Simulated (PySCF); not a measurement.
**C₃H₄ClGaO₂: density, localisation and related maps**

Input

```
{"job": {"kind": "uv", "xc": "wB97X-D", "basis": "def2-SVPD", "nstates": 8, "ntriplets": 3}, "charge": 0, "multiplicity": 1}
Cl     2.511094    -1.787178    -0.154703
C      1.086066    -0.796666    -0.067690
C      1.275634     0.579515    -0.141167
C      0.184672     1.430047    -0.078393
O     -1.029275     1.085782     0.044611
Ga    -1.808573    -0.677228     0.188917
O      0.005082    -1.410355     0.054189
H      2.268924     0.977998    -0.246411
H      0.376849     2.508394    -0.140135
H     -2.557277    -1.010382    -1.108199
H     -2.307772    -0.897258     1.623018
```

Launched as:

```sh
OMP_NUM_THREADS=1 python probes_run.py task.json out
```

Geometry: GFN2-xTB.

These are results of wB97X-D/def2-SVPD, SCF density, gas phase (PySCF), not measurements.

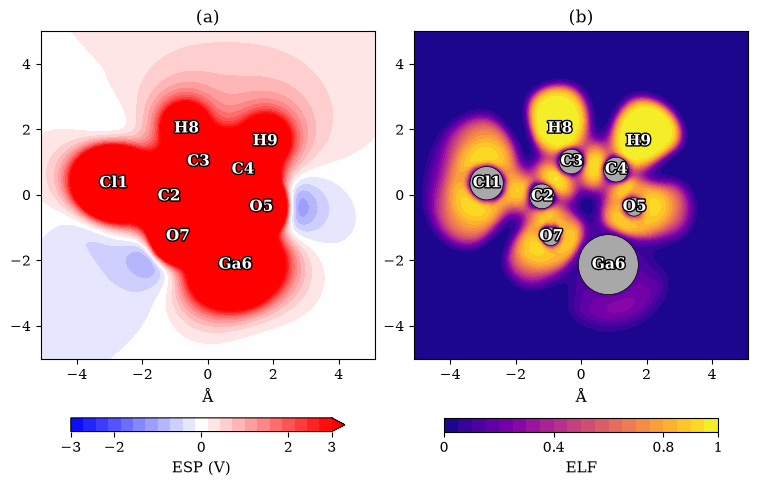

Figure 1. (a) molecular electrostatic potential; (b) electron localisation function on the plane of atoms O5, C4 and H9. Grey discs cover the atomic cores in the ELF map.

Q: Interpret the plot.

A: Atoms in the plane: Cl, C, O, Ga and H. C–O (1.25 Å): the ELF peaks at about 0.85 between the atoms, as expected for a short, strongly polar bond. C–C (1.38 Å): the ELF peaks at about 0.95 between the atoms: localised, covalent bonding. C–Cl (1.74 Å): the ELF peaks at about 0.90 between the atoms, as expected for localised, covalent bonding. Ga–O (1.93 Å): the ELF peaks at about 0.90 in the valence shell of O, 0.6 Å from its nucleus, and is about 0.20 at the midpoint. C–H (1.08 Å): the ELF climbs to about 1 towards the hydrogen, as it does in any bond to H: an ordinary covalent bond to hydrogen. The ELF also peaks beside O7, Cl1 and O5, away from the bonds: lone-pair regions. In this plane, outside the dense part of the molecule, the potential is most negative (−1.1 V) near O5.

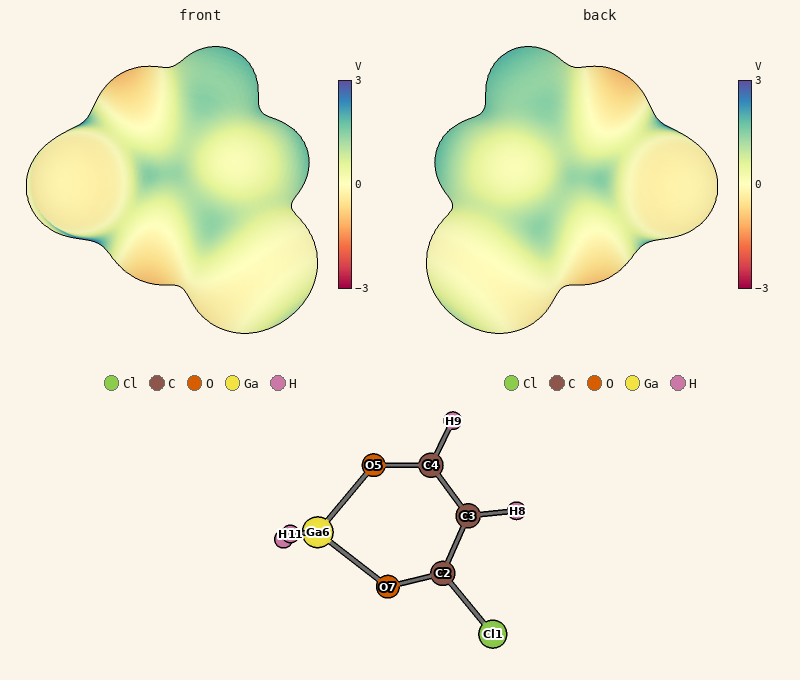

Figure 2. The molecular electrostatic potential painted on the density surface at 0.004 e/bohr³, seen from the front and from behind; red is negative and blue positive. The bare structure is drawn below in the same view.

Q: Where is the surface potential most negative and most positive?

A: The most negative region (about −0.9 V) lies over O5 and O7, the most positive (about +2.5 V) over Ga6. Cl1 shows a σ-hole: about +1.1 V at the tip opposite its bond, against about −0.1 V on its flanks.

Timing: the TDDFT wB97X-D/def2-SVPD run behind this (11 atoms in its input) took 79 s on one thread of Arm Neoverse N1, with a peak memory of 0.9 GiB. The host was shared with other jobs.
